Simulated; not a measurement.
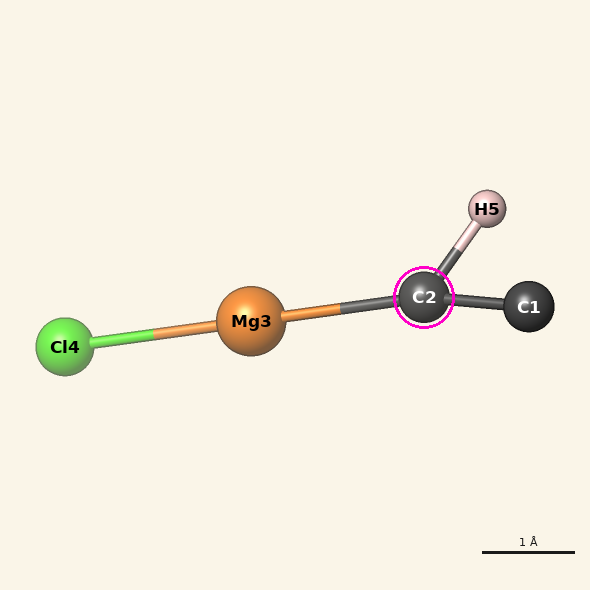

Orthographic view. Atoms fade into the background with distance from the viewer. The geometry was computed by an optimisation with PBE-D4/def2-SVP. No frequency run is at hand to confirm it as a minimum.

**Which atoms are bonded to the circled atom?**

The circled atom is C2; it is bonded to C1, Mg3, H5.

**Which atom is farthest from the viewer?**

Cl4, 1.2 Å behind the mean position.

**Which two atoms are farthest apart in space?**

C1 and Cl4, 5.51 Å.

**Which atom is nearest the viewer?**

C1, 1.0 Å in front of the mean position.

Time and hardware: the run behind this (5 atoms in its input) took 14 s on 2 threads of Arm Neoverse V2. The host was shared with other jobs. The program was a development build.
